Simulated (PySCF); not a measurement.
# C7H16OSi: what the fields show

The calculation's input:

```
{"job": {"kind": "nmr", "xc": "PBE0", "basis": "pcSseg-1"}, "charge": 0, "multiplicity": 1}
C      3.819329     1.439817     0.553961
C      2.349196     1.671052     0.863704
O      1.598640     0.643295     0.253583
C      0.244552     0.794847     0.239280
C     -0.537496    -0.252309    -0.004254
Si     0.359482    -1.890927    -0.237316
C     -2.029254    -0.088540    -0.100860
C     -2.526058    -0.502609    -1.485865
C     -2.734002    -0.899686     0.986583
H      3.984453     1.484501    -0.519116
H      4.426440     2.197096     1.042163
H      4.117386     0.456610     0.907651
H      2.184028     1.658662     1.951937
H      2.025605     2.650697     0.481095
H     -0.123964     1.805332     0.410199
H      1.192316    -2.158912     0.936989
H      1.184892    -1.848784    -1.446354
H     -0.604257    -2.991282    -0.375627
H     -2.273982     0.971697     0.048800
H     -3.603245    -0.365594    -1.560720
H     -2.295593    -1.548519    -1.671807
H     -2.045425     0.097572    -2.255408
H     -2.380904    -0.598776     1.970319
H     -2.533337    -1.959968     0.857907
H     -3.809738    -0.741127     0.940982
```

Launched as:

```sh
OMP_NUM_THREADS=1 python probes_run.py task.json out
```

Geometry: GFN2-xTB.

Computed with PBE0/pcSseg-1, SCF density, gas phase, non-relativistic in PySCF 2.14.0.

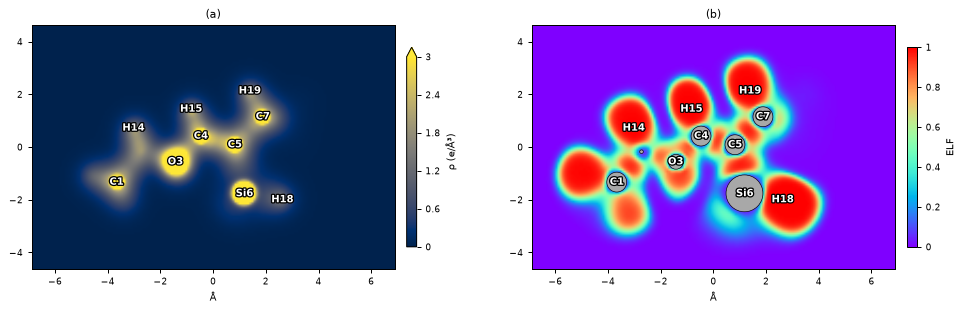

Figure 1. (a) electron density; (b) ELF on the plane of atoms O3, C4 and C5. Grey discs cover the atomic cores in the ELF map.

**Interpret the plot.**

- The plane passes through C, O, Si and H nuclei.
- C–C (1.33 Å): ρ is about 2.3 e/Å³ halfway; the ELF peaks at about 0.90 between the atoms (a multiple bond).
- C–O (1.36 Å): ρ is about 2.3 e/Å³ halfway, with its minimum of 2 e/Å³ about 0.5 Å from C; the ELF peaks at about 0.90 between the atoms, as expected for a shared but strongly polarised pair.
- C–Si (1.88 Å): ρ is about 0.92 e/Å³ halfway; the ELF peaks at about 0.95 between the atoms (a covalent bond).
- C–H (1.09 Å): ρ at the midpoint is about 2 e/Å³; the ELF climbs to about 1 towards the hydrogen, as it does in any bond to H: a covalent bond by its length.
- C–C (1.50 Å): the density is about 1.7 e/Å³ at the midpoint; the ELF peaks at about 0.95 between the atoms, as expected for localised, covalent bonding.
- The ELF also peaks beside O3, away from the bonds: lone-pair regions.

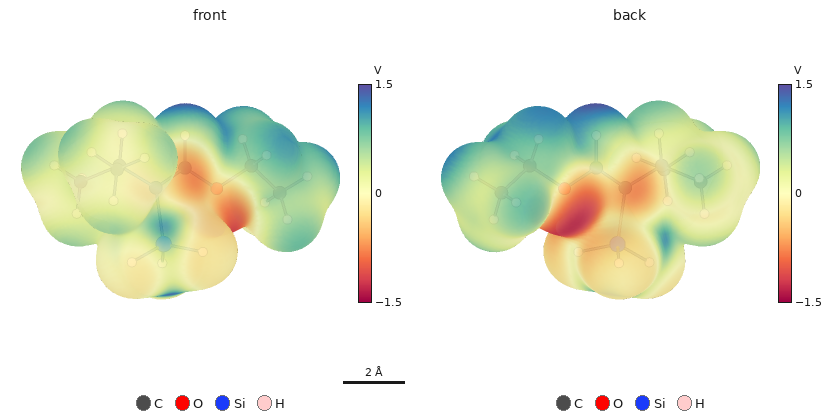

Figure 2. The molecular electrostatic potential painted on the density surface at 0.004 e/bohr³, seen from the front and from behind; the colour scale runs from red (negative) to blue (positive).

**Where is the surface potential most negative and most positive?**

The most negative region (about −1.3 V, or −30 kcal/mol for a unit charge) lies over O3, the most positive (about +1.4 V, or +32 kcal/mol for a unit charge) over Si6 and H15. O3 is a likely acceptor of a hydrogen bond.

Timing: the PBE0/pcSseg-1 NMR shielding run behind this (25 atoms in its input) took 2.2 min of wall time on one thread of Arm Neoverse N1, with a peak memory of 1.1 GiB. The host was shared, so the time is rough.
